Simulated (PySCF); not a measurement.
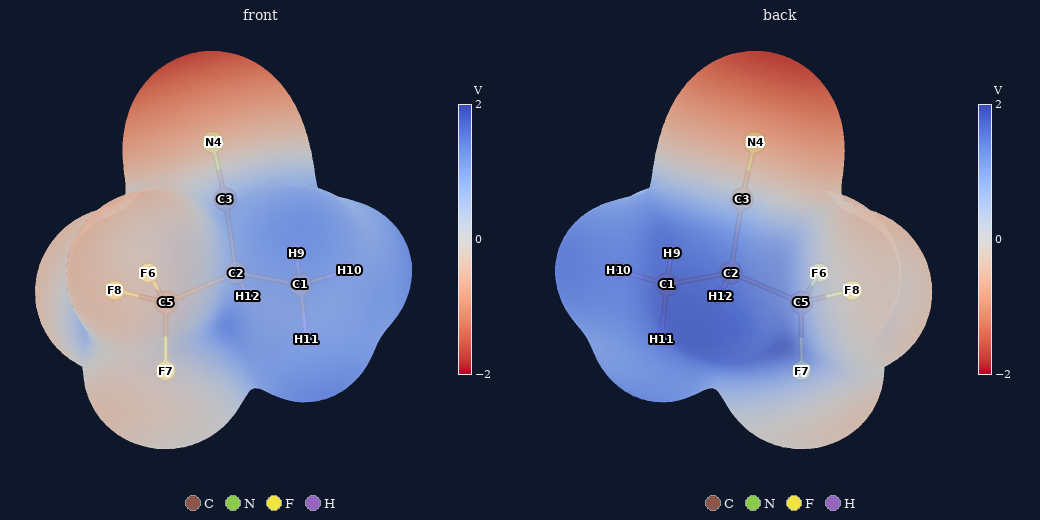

Figure 1: C$_{4}$H$_{4}$F$_{3}$N (SMILES C[C@H](C#N)C(F)(F)F). The molecular electrostatic potential painted on the density surface at 0.002 e/bohr³, seen from the front and from behind; the colour scale runs from red (negative) to blue (positive).

Geometry: GFN2-xTB, MD frame at 250 fs, 200 K.

Method: PBE0/pcSseg-1, SCF density, gas phase, non-relativistic (PySCF).

Input

```
{"job": {"kind": "nmr", "xc": "PBE0", "basis": "pcSseg-1", "pop": false}, "charge": 0, "multiplicity": 1}
C      1.071300     0.336000    -0.034400
C     -0.425300     0.450200    -0.292900
C     -0.960600     1.544000     0.463000
N     -1.472400     2.395900     1.012700
C     -1.305300    -0.767000     0.056800
F     -1.235600    -1.019000     1.352600
F     -0.937600    -1.919900    -0.505200
F     -2.565600    -0.568900    -0.220400
H      1.274000     0.311900     1.079900
H      1.624300     1.166400    -0.482400
H      1.505300    -0.587900    -0.435800
H     -0.579800     0.681100    -1.382900
```

Run with:

```sh
OMP_NUM_THREADS=1 python probes_run.py task.json out
```

### Which sites attract a positive test charge, and which a negative one?

A positive charge is drawn to the negative regions and a negative charge to the positive ones. The most negative region (about −1.7 V) lies over N4, the most positive (about +1.8 V) over C5 and H12. N4 is a likely acceptor of a hydrogen bond.

The PBE0/pcSseg-1 NMR shielding run behind this (12 atoms in its input) took 18 s of wall time on one thread of Arm Neoverse V2, with a peak memory of 0.84 GiB. The host was shared with other jobs.
